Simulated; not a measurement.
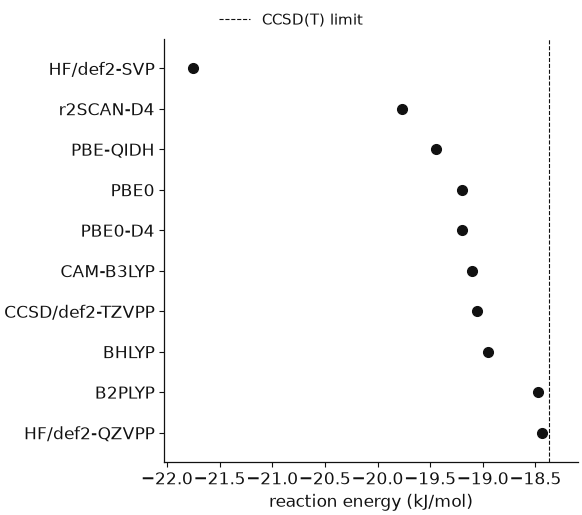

Electronic reaction energy of BSiNH₅Cl (BN[SiH2]Cl) + Si₂N₂H₈ (N[SiH](N)[SiH3]) → BSi₂NH₈ (BN[SiH2][SiH3]) + SiN₂H₅Cl (N[SiH](N)Cl) (SMILES in brackets) at several levels (functionals in def2-TZVPP unless a basis is named), isolated molecules at PBE0-D4 triple-zeta geometries, minima by their frequencies, no zero-point or thermal terms. The line is frozen-core CCSD(T) at the basis limit (MP2 extrapolated from triple and quadruple zeta, plus CCSD(T) less MP2 in a smaller set). PBE-QIDH and B2PLYP hold a correlation term that converges slowly with the basis, so part of the distance to the limit is basis error. No dispersion term is added to PBE-QIDH, PBE0, CAM-B3LYP, BHLYP and B2PLYP. The distance of HF/def2-SVP and CCSD/def2-TZVPP to the limit includes basis error.

Q: Which level comes closest to the line (CCSD(T) limit), and which misses most?

A: Closest HF/def2-QZVPP (−18.4 kJ/mol) and B2PLYP (−18.5 kJ/mol), against −18.4 kJ/mol; farthest HF/def2-SVP (−21.8 kJ/mol).

Q: What range do the values span, the line included?

A: From −21.8 kJ/mol (HF/def2-SVP) to −18.4 kJ/mol (CCSD(T) limit).

Note: one conformer of each flexible molecule.
